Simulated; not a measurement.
# Molecular dynamics of GaNH₄O (part 1 of 3)

The run: molecular dynamics of GaNH₄O. Method and program: RKS B3LYP/def2-TZVP.

It belongs to a series of runs on one base structure; here: dynamics from the last frame of an earlier run. Figures and captions count atoms from 1; the log counts them from 0 in places.

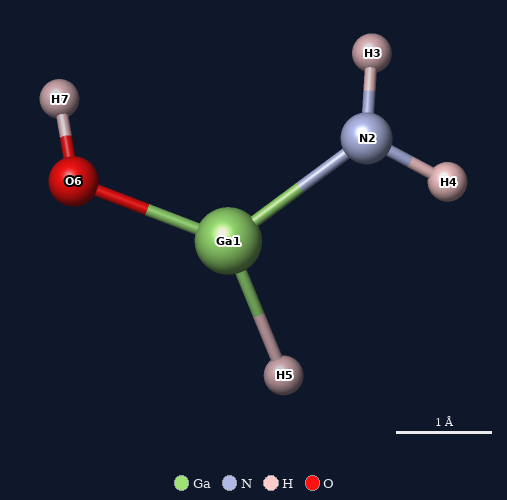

**Figure 1.** The starting structure (ball-and-stick view, seen on its broad side; atoms are numbered from 1 in the order of the input). Sticks mark near contacts. Bond lengths as drawn: Ga–H 1.58 Å, Ga–N 1.83 Å, Ga–O 1.75 Å, H–N 0.98 to 1.01 Å and H–O 0.95 Å.

### Input
```yaml
crystal:
  periodic: [false, false, false]
  atoms:
    - { symbol: Ga, position_ang: [0.20197, 0.004487, 0.074037] }
    - { symbol: "N", position_ang: [0.126191, 0.022005, 1.906029] }
    - { symbol: H, position_ang: [-0.639937, 0.487053, 2.370276] }
    - { symbol: H, position_ang: [0.951783, 0.360177, 2.317514] }
    - { symbol: H, position_ang: [1.655232, 0.484941, -0.302184] }
    - { symbol: O, position_ang: [-1.196685, -0.388912, -0.894176] }
    - { symbol: H, position_ang: [-2.040212, -0.068895, -0.594388] }
basis:
  gaussian: { orbitals: def2-TZVP }
hamiltonian:
  xc: b3lyp
md:
  timestep: 0.25
  n_steps: 100
  ensemble: nve
  temperature: 1000.0
  initial_velocities: maxwell_boltzmann
  seed: 244163
```

Command:
```bash
dft run input.yaml --threads 4 --pin off --max-ram 5120MiB --backend cpu --events-out ev --progress --plain --runs-dir out
```

### The program's output
```
Engine: dft, x86_64-unknown-linux-gnu
Functional definition: B3LYP
  parameter a0 = 0.2
  parameter ax = 0.72
  parameter ac = 0.81
  exchange = (1 - a0 - ax)*slater_x + ax*b88_x + a0*exact_x
  correlation = (1 - ac)*vwn_rpa_c + ac*lyp_c
885 factors; their error is unknown
mean field evaluation 1: about -55969.6487 eV, gradient 9.3e1 eV
mean field evaluation 2: about -55925.5506 eV, gradient 1.6e2 eV
mean field evaluation 4: about -55983.9599 eV, gradient 5.8e0 eV
mean field evaluation 8: about -55984.0311 eV, gradient 1.3e-1 eV
mean field evaluation 16: about -55984.1795 eV, gradient 1.3e-4 eV
mean field -55984.17954924 eV, -2057.3806509947 hartree, gradient 2.0e-5 eV, S^2 0.000000; 0 other end points of the search recorded, 0 dependent functions left out
the calculation of the forces begins
reference -55984.17977770 eV, -2057.3806593905 hartree; 25, 25 occupied and 109, 109 virtual orbitals, 885 factors
md step     0: t =     0.00 fs  T =  1000.0 K  F+E_penalty+E_count = -55984.17954924 eV  E_kin = 0.646300 eV  conserved = -55983.53324924 eV  (28 SCF iters)
these checks for a lower state are left out or cut short: starts, cluster_reference, orbital_swaps, neighbouring_geometries, increment
885 factors; their error is unknown
mean field -55984.20453721 eV, -2057.3815692855 hartree, gradient 1.6e-5 eV, S^2 0.000000; 0 other end points of the search recorded, 0 dependent functions left out
the calculation of the forces begins
reference -55984.20476568 eV, -2057.3815776817 hartree; 25, 25 occupied and 109, 109 virtual orbitals, 885 factors
md step     1: t =     0.25 fs  T =  1038.5 K  F+E_penalty+E_count = -55984.20453721 eV  E_kin = 0.671203 eV  conserved = -55983.53333463 eV  (32 SCF iters)
[... from here on the SCF iterations and repeated set-up lines of each step are left out, up to the last step ...]
md step     2: t =     0.50 fs  T =  1066.9 K  F+E_penalty+E_count = -55984.22294365 eV  E_kin = 0.689566 eV  conserved = -55983.53337807 eV  (32 SCF iters)
md step     3: t =     0.75 fs  T =  1084.1 K  F+E_penalty+E_count = -55984.23401142 eV  E_kin = 0.700632 eV  conserved = -55983.53337958 eV  (32 SCF iters)
md step     4: t =     1.00 fs  T =  1089.7 K  F+E_penalty+E_count = -55984.23764552 eV  E_kin = 0.704301 eV  conserved = -55983.53334441 eV  (32 SCF iters)
md step     5: t =     1.25 fs  T =  1084.7 K  F+E_penalty+E_count = -55984.23433966 eV  E_kin = 0.701059 eV  conserved = -55983.53328069 eV  (32 SCF iters)
md step     6: t =     1.50 fs  T =  1070.5 K  F+E_penalty+E_count = -55984.22505453 eV  E_kin = 0.691857 eV  conserved = -55983.53319751 eV  (32 SCF iters)
md step     7: t =     1.75 fs  T =  1049.0 K  F+E_penalty+E_count = -55984.21107821 eV  E_kin = 0.677975 eV  conserved = -55983.53310339 eV  (32 SCF iters)
md step     8: t =     2.00 fs  T =  1022.6 K  F+E_penalty+E_count = -55984.19389083 eV  E_kin = 0.660885 eV  conserved = -55983.53300575 eV  (32 SCF iters)
md step     9: t =     2.25 fs  T =   993.6 K  F+E_penalty+E_count = -55984.17504495 eV  E_kin = 0.642134 eV  conserved = -55983.53291061 eV  (32 SCF iters)
md step    10: t =     2.50 fs  T =   964.3 K  F+E_penalty+E_count = -55984.15606608 eV  E_kin = 0.623243 eV  conserved = -55983.53282274 eV  (32 SCF iters)
md step    11: t =     2.75 fs  T =   937.1 K  F+E_penalty+E_count = -55984.13837236 eV  E_kin = 0.605626 eV  conserved = -55983.53274588 eV  (32 SCF iters)
md step    12: t =     3.00 fs  T =   913.7 K  F+E_penalty+E_count = -55984.12321036 eV  E_kin = 0.590527 eV  conserved = -55983.53268313 eV  (32 SCF iters)
md step    13: t =     3.25 fs  T =   895.8 K  F+E_penalty+E_count = -55984.11160290 eV  E_kin = 0.578966 eV  conserved = -55983.53263681 eV  (32 SCF iters)
md step    14: t =     3.50 fs  T =   884.6 K  F+E_penalty+E_count = -55984.10430731 eV  E_kin = 0.571698 eV  conserved = -55983.53260898 eV  (32 SCF iters)
md step    15: t =     3.75 fs  T =   880.7 K  F+E_penalty+E_count = -55984.10178140 eV  E_kin = 0.569180 eV  conserved = -55983.53260127 eV  (32 SCF iters)
md step    16: t =     4.00 fs  T =   884.3 K  F+E_penalty+E_count = -55984.10415820 eV  E_kin = 0.571544 eV  conserved = -55983.53261469 eV  (32 SCF iters)
md step    17: t =     4.25 fs  T =   895.2 K  F+E_penalty+E_count = -55984.11123145 eV  E_kin = 0.578582 eV  conserved = -55983.53264942 eV  (28 SCF iters)
md step    18: t =     4.50 fs  T =   912.5 K  F+E_penalty+E_count = -55984.12245565 eV  E_kin = 0.589751 eV  conserved = -55983.53270455 eV  (32 SCF iters)
md step    19: t =     4.75 fs  T =   934.8 K  F+E_penalty+E_count = -55984.13696582 eV  E_kin = 0.604188 eV  conserved = -55983.53277747 eV  (32 SCF iters)
md step    20: t =     5.00 fs  T =   960.5 K  F+E_penalty+E_count = -55984.15362357 eV  E_kin = 0.620760 eV  conserved = -55983.53286355 eV  (31 SCF iters)
md step    21: t =     5.25 fs  T =   987.4 K  F+E_penalty+E_count = -55984.17109575 eV  E_kin = 0.638140 eV  conserved = -55983.53295568 eV  (32 SCF iters)
md step    22: t =     5.50 fs  T =  1013.3 K  F+E_penalty+E_count = -55984.18797026 eV  E_kin = 0.654926 eV  conserved = -55983.53304428 eV  (32 SCF iters)
md step    23: t =     5.75 fs  T =  1036.3 K  F+E_penalty+E_count = -55984.20290874 eV  E_kin = 0.669791 eV  conserved = -55983.53311768 eV  (32 SCF iters)
md step    24: t =     6.00 fs  T =  1054.7 K  F+E_penalty+E_count = -55984.21482807 eV  E_kin = 0.681665 eV  conserved = -55983.53316342 eV  (32 SCF iters)
md step    25: t =     6.25 fs  T =  1067.5 K  F+E_penalty+E_count = -55984.22309008 eV  E_kin = 0.689920 eV  conserved = -55983.53317040 eV  (32 SCF iters)
md step    26: t =     6.50 fs  T =  1074.6 K  F+E_penalty+E_count = -55984.22766553 eV  E_kin = 0.694534 eV  conserved = -55983.53313178 eV  (32 SCF iters)
md step    27: t =     6.75 fs  T =  1077.2 K  F+E_penalty+E_count = -55984.22922756 eV  E_kin = 0.696179 eV  conserved = -55983.53304840 eV  (32 SCF iters)
md step    28: t =     7.00 fs  T =  1077.2 K  F+E_penalty+E_count = -55984.22912684 eV  E_kin = 0.696196 eV  conserved = -55983.53293079 eV  (32 SCF iters)
md step    29: t =     7.25 fs  T =  1077.5 K  F+E_penalty+E_count = -55984.22921800 eV  E_kin = 0.696419 eV  conserved = -55983.53279938 eV  (32 SCF iters)
md step    30: t =     7.50 fs  T =  1081.3 K  F+E_penalty+E_count = -55984.23153973 eV  E_kin = 0.698859 eV  conserved = -55983.53268115 eV  (32 SCF iters)
md step    31: t =     7.75 fs  T =  1091.3 K  F+E_penalty+E_count = -55984.23790125 eV  E_kin = 0.705298 eV  conserved = -55983.53260323 eV  (32 SCF iters)
md step    32: t =     8.00 fs  T =  1109.2 K  F+E_penalty+E_count = -55984.24947130 eV  E_kin = 0.716886 eV  conserved = -55983.53258549 eV  (32 SCF iters)
md step    33: t =     8.25 fs  T =  1135.5 K  F+E_penalty+E_count = -55984.26648157 eV  E_kin = 0.733847 eV  conserved = -55983.53263440 eV  (32 SCF iters)
md step    34: t =     8.50 fs  T =  1168.8 K  F+E_penalty+E_count = -55984.28813231 eV  E_kin = 0.755391 eV  conserved = -55983.53274147 eV  (32 SCF iters)
md step    35: t =     8.75 fs  T =  1206.6 K  F+E_penalty+E_count = -55984.31272469 eV  E_kin = 0.779838 eV  conserved = -55983.53288633 eV  (49 SCF iters)
md step    36: t =     9.00 fs  T =  1245.4 K  F+E_penalty+E_count = -55984.33797322 eV  E_kin = 0.804930 eV  conserved = -55983.53304307 eV  (32 SCF iters)
md step    37: t =     9.25 fs  T =  1281.5 K  F+E_penalty+E_count = -55984.36140300 eV  E_kin = 0.828216 eV  conserved = -55983.53318732 eV  (32 SCF iters)
md step    38: t =     9.50 fs  T =  1311.2 K  F+E_penalty+E_count = -55984.38072716 eV  E_kin = 0.847426 eV  conserved = -55983.53330123 eV  (32 SCF iters)
md step    39: t =     9.75 fs  T =  1331.8 K  F+E_penalty+E_count = -55984.39412891 eV  E_kin = 0.860754 eV  conserved = -55983.53337518 eV  (31 SCF iters)
md step    40: t =    10.00 fs  T =  1341.5 K  F+E_penalty+E_count = -55984.40041809 eV  E_kin = 0.867011 eV  conserved = -55983.53340734 eV  (31 SCF iters)
md step    41: t =    10.25 fs  T =  1339.4 K  F+E_penalty+E_count = -55984.39907008 eV  E_kin = 0.865669 eV  conserved = -55983.53340098 eV  (31 SCF iters)
md step    42: t =    10.50 fs  T =  1325.7 K  F+E_penalty+E_count = -55984.39018013 eV  E_kin = 0.856818 eV  conserved = -55983.53336247 eV  (31 SCF iters)
md step    43: t =    10.75 fs  T =  1301.4 K  F+E_penalty+E_count = -55984.37436788 eV  E_kin = 0.841069 eV  conserved = -55983.53329927 eV  (31 SCF iters)
md step    44: t =    11.00 fs  T =  1267.9 K  F+E_penalty+E_count = -55984.35266103 eV  E_kin = 0.819442 eV  conserved = -55983.53321865 eV  (31 SCF iters)
md step    45: t =    11.25 fs  T =  1227.4 K  F+E_penalty+E_count = -55984.32637727 eV  E_kin = 0.793250 eV  conserved = -55983.53312756 eV  (32 SCF iters)
md step    46: t =    11.50 fs  T =  1182.1 K  F+E_penalty+E_count = -55984.29701151 eV  E_kin = 0.763979 eV  conserved = -55983.53303220 eV  (32 SCF iters)
md step    47: t =    11.75 fs  T =  1134.4 K  F+E_penalty+E_count = -55984.26613285 eV  E_kin = 0.733195 eV  conserved = -55983.53293816 eV  (32 SCF iters)
md step    48: t =    12.00 fs  T =  1086.9 K  F+E_penalty+E_count = -55984.23529068 eV  E_kin = 0.702440 eV  conserved = -55983.53285050 eV  (32 SCF iters)
md step    49: t =    12.25 fs  T =  1041.6 K  F+E_penalty+E_count = -55984.20592997 eV  E_kin = 0.673156 eV  conserved = -55983.53277371 eV  (32 SCF iters)
md step    50: t =    12.50 fs  T =  1000.5 K  F+E_penalty+E_count = -55984.17931590 eV  E_kin = 0.646604 eV  conserved = -55983.53271188 eV  (32 SCF iters)
md step    51: t =    12.75 fs  T =   965.2 K  F+E_penalty+E_count = -55984.15646750 eV  E_kin = 0.623799 eV  conserved = -55983.53266822 eV  (32 SCF iters)
md step    52: t =    13.00 fs  T =   936.8 K  F+E_penalty+E_count = -55984.13810304 eV  E_kin = 0.605458 eV  conserved = -55983.53264548 eV  (32 SCF iters)
md step    53: t =    13.25 fs  T =   915.9 K  F+E_penalty+E_count = -55984.12459661 eV  E_kin = 0.591951 eV  conserved = -55983.53264561 eV  (32 SCF iters)
md step    54: t =    13.50 fs  T =   902.5 K  F+E_penalty+E_count = -55984.11594900 eV  E_kin = 0.583280 eV  conserved = -55983.53266946 eV  (32 SCF iters)
md step    55: t =    13.75 fs  T =   896.0 K  F+E_penalty+E_count = -55984.11177571 eV  E_kin = 0.579059 eV  conserved = -55983.53271682 eV  (33 SCF iters)
md step    56: t =    14.00 fs  T =   895.1 K  F+E_penalty+E_count = -55984.11131488 eV  E_kin = 0.578529 eV  conserved = -55983.53278573 eV  (33 SCF iters)
md step    57: t =    14.25 fs  T =   898.3 K  F+E_penalty+E_count = -55984.11346164 eV  E_kin = 0.580589 eV  conserved = -55983.53287290 eV  (33 SCF iters)
md step    58: t =    14.50 fs  T =   903.4 K  F+E_penalty+E_count = -55984.11683156 eV  E_kin = 0.583859 eV  conserved = -55983.53297211 eV  (33 SCF iters)
md step    59: t =    14.75 fs  T =   907.9 K  F+E_penalty+E_count = -55984.11986239 eV  E_kin = 0.586788 eV  conserved = -55983.53307477 eV  (33 SCF iters)
md step    60: t =    15.00 fs  T =   909.5 K  F+E_penalty+E_count = -55984.12095514 eV  E_kin = 0.587785 eV  conserved = -55983.53316981 eV  (33 SCF iters)
md step    61: t =    15.25 fs  T =   905.8 K  F+E_penalty+E_count = -55984.11865358 eV  E_kin = 0.585410 eV  conserved = -55983.53324384 eV  (33 SCF iters)
md step    62: t =    15.50 fs  T =   895.2 K  F+E_penalty+E_count = -55984.11185361 eV  E_kin = 0.578571 eV  conserved = -55983.53328288 eV  (33 SCF iters)
md step    63: t =    15.75 fs  T =   876.9 K  F+E_penalty+E_count = -55984.10001842 eV  E_kin = 0.566744 eV  conserved = -55983.53327454 eV  (32 SCF iters)
md step    64: t =    16.00 fs  T =   851.2 K  F+E_penalty+E_count = -55984.08336305 eV  E_kin = 0.550152 eV  conserved = -55983.53321146 eV  (32 SCF iters)
md step    65: t =    16.25 fs  T =   819.8 K  F+E_penalty+E_count = -55984.06295731 eV  E_kin = 0.529863 eV  conserved = -55983.53309466 eV  (32 SCF iters)
md step    66: t =    16.50 fs  T =   785.6 K  F+E_penalty+E_count = -55984.04069496 eV  E_kin = 0.507758 eV  conserved = -55983.53293647 eV  (48 SCF iters)
md step    67: t =    16.75 fs  T =   752.5 K  F+E_penalty+E_count = -55984.01909076 eV  E_kin = 0.486330 eV  conserved = -55983.53276054 eV  (33 SCF iters)
md step    68: t =    17.00 fs  T =   724.6 K  F+E_penalty+E_count = -55984.00090644 eV  E_kin = 0.468308 eV  conserved = -55983.53259847 eV  (33 SCF iters)
md step    69: t =    17.25 fs  T =   705.8 K  F+E_penalty+E_count = -55983.98866035 eV  E_kin = 0.456177 eV  conserved = -55983.53248297 eV  (33 SCF iters)
md step    70: t =    17.50 fs  T =   698.9 K  F+E_penalty+E_count = -55983.98412704 eV  E_kin = 0.451688 eV  conserved = -55983.53243887 eV  (33 SCF iters)
md step    71: t =    17.75 fs  T =   704.8 K  F+E_penalty+E_count = -55983.98795806 eV  E_kin = 0.455482 eV  conserved = -55983.53247619 eV  (32 SCF iters)
md step    72: t =    18.00 fs  T =   722.5 K  F+E_penalty+E_count = -55983.99953032 eV  E_kin = 0.466943 eV  conserved = -55983.53258734 eV  (32 SCF iters)
md step    73: t =    18.25 fs  T =   749.4 K  F+E_penalty+E_count = -55984.01706228 eV  E_kin = 0.484312 eV  conserved = -55983.53274990 eV  (32 SCF iters)
md step    74: t =    18.50 fs  T =   781.4 K  F+E_penalty+E_count = -55984.03795638 eV  E_kin = 0.505023 eV  conserved = -55983.53293385 eV  (32 SCF iters)
md step    75: t =    18.75 fs  T =   814.1 K  F+E_penalty+E_count = -55984.05926300 eV  E_kin = 0.526154 eV  conserved = -55983.53310924 eV  (32 SCF iters)
md step    76: t =    19.00 fs  T =   843.1 K  F+E_penalty+E_count = -55984.07814569 eV  E_kin = 0.544893 eV  conserved = -55983.53325273 eV  (32 SCF iters)
md step    77: t =    19.25 fs  T =   864.8 K  F+E_penalty+E_count = -55984.09225138 eV  E_kin = 0.558901 eV  conserved = -55983.53335076 eV  (32 SCF iters)
md step    78: t =    19.50 fs  T =   876.6 K  F+E_penalty+E_count = -55984.09993668 eV  E_kin = 0.566538 eV  conserved = -55983.53339841 eV  (32 SCF iters)
md step    79: t =    19.75 fs  T =   877.2 K  F+E_penalty+E_count = -55984.10035226 eV  E_kin = 0.566954 eV  conserved = -55983.53339850 eV  (32 SCF iters)
md step    80: t =    20.00 fs  T =   866.6 K  F+E_penalty+E_count = -55984.09341055 eV  E_kin = 0.560052 eV  conserved = -55983.53335844 eV  (32 SCF iters)
md step    81: t =    20.25 fs  T =   845.4 K  F+E_penalty+E_count = -55984.07967807 eV  E_kin = 0.546390 eV  conserved = -55983.53328769 eV  (32 SCF iters)
md step    82: t =    20.50 fs  T =   815.5 K  F+E_penalty+E_count = -55984.06022917 eV  E_kin = 0.527033 eV  conserved = -55983.53319630 eV  (32 SCF iters)
md step    83: t =    20.75 fs  T =   778.9 K  F+E_penalty+E_count = -55984.03648740 eV  E_kin = 0.503394 eV  conserved = -55983.53309381 eV  (32 SCF iters)
md step    84: t =    21.00 fs  T =   738.2 K  F+E_penalty+E_count = -55984.01007227 eV  E_kin = 0.477084 eV  conserved = -55983.53298871 eV  (31 SCF iters)
md step    85: t =    21.25 fs  T =   695.9 K  F+E_penalty+E_count = -55983.98266033 eV  E_kin = 0.449772 eV  conserved = -55983.53288808 eV  (31 SCF iters)
md step    86: t =    21.50 fs  T =   654.6 K  F+E_penalty+E_count = -55983.95586570 eV  E_kin = 0.423067 eV  conserved = -55983.53279825 eV  (31 SCF iters)
md step    87: t =    21.75 fs  T =   616.5 K  F+E_penalty+E_count = -55983.93113878 eV  E_kin = 0.398415 eV  conserved = -55983.53272381 eV  (32 SCF iters)
md step    88: t =    22.00 fs  T =   583.3 K  F+E_penalty+E_count = -55983.90968616 eV  E_kin = 0.377018 eV  conserved = -55983.53266849 eV  (32 SCF iters)
md step    89: t =    22.25 fs  T =   556.7 K  F+E_penalty+E_count = -55983.89240776 eV  E_kin = 0.359773 eV  conserved = -55983.53263500 eV  (33 SCF iters)
md step    90: t =    22.50 fs  T =   537.3 K  F+E_penalty+E_count = -55983.87985171 eV  E_kin = 0.347227 eV  conserved = -55983.53262512 eV  (33 SCF iters)
md step    91: t =    22.75 fs  T =   525.4 K  F+E_penalty+E_count = -55983.87218552 eV  E_kin = 0.339546 eV  conserved = -55983.53263958 eV  (33 SCF iters)
md step    92: t =    23.00 fs  T =   520.7 K  F+E_penalty+E_count = -55983.86918441 eV  E_kin = 0.336506 eV  conserved = -55983.53267804 eV  (32 SCF iters)
md step    93: t =    23.25 fs  T =   522.2 K  F+E_penalty+E_count = -55983.87023798 eV  E_kin = 0.337499 eV  conserved = -55983.53273932 eV  (33 SCF iters)
md step    94: t =    23.50 fs  T =   528.5 K  F+E_penalty+E_count = -55983.87437695 eV  E_kin = 0.341557 eV  conserved = -55983.53282031 eV  (32 SCF iters)
md step    95: t =    23.75 fs  T =   537.5 K  F+E_penalty+E_count = -55983.88032655 eV  E_kin = 0.347410 eV  conserved = -55983.53291612 eV  (31 SCF iters)
md step    96: t =    24.00 fs  T =   547.1 K  F+E_penalty+E_count = -55983.88658983 eV  E_kin = 0.353570 eV  conserved = -55983.53301961 eV  (28 SCF iters)
md step    97: t =    24.25 fs  T =   554.6 K  F+E_penalty+E_count = -55983.89156639 eV  E_kin = 0.358445 eV  conserved = -55983.53312118 eV  (32 SCF iters)
md step    98: t =    24.50 fs  T =   557.8 K  F+E_penalty+E_count = -55983.89370801 eV  E_kin = 0.360499 eV  conserved = -55983.53320892 eV  (32 SCF iters)
md step    99: t =    24.75 fs  T =   554.6 K  F+E_penalty+E_count = -55983.89170712 eV  E_kin = 0.358437 eV  conserved = -55983.53326973 eV  (32 SCF iters)
these checks for a lower state are left out or cut short: starts, cluster_reference, orbital_swaps, neighbouring_geometries, increment
885 factors; their error is unknown
mean field evaluation 800: about -55983.8847 eV, gradient 1.7e-5 eV
mean field -55983.88470165 eV, -2057.3698155456 hartree, gradient 1.7e-5 eV, S^2 0.000000; 0 other end points of the search recorded, 0 dependent functions left out
the calculation of the forces begins
reference -55983.88493409 eV, -2057.3698240878 hartree; 25, 25 occupied and 109, 109 virtual orbitals, 885 factors
885 factors; their error is unknown
mean field -55983.88470165 eV, -2057.3698155456 hartree, gradient 1.6e-5 eV, S^2 0.000000; 1 other end points of the search recorded, 0 dependent functions left out
the calculation of the forces begins
reference -55983.88493409 eV, -2057.3698240878 hartree; 25, 25 occupied and 109, 109 virtual orbitals, 885 factors
md step   100: t =    25.00 fs  T =   543.7 K  F+E_penalty+E_count = -55983.88470165 eV  E_kin = 0.351411 eV  conserved = -55983.53329079 eV  (47 SCF iters)
```

The B3LYP/def2-TZVP dynamics run behind this (7 atoms in its input) took 77 s of wall time on 4 threads of Intel Xeon Platinum 8488C (Sapphire Rapids), with a peak memory of 0.29 GiB. The host was shared, so the time is rough. The program was a development build.
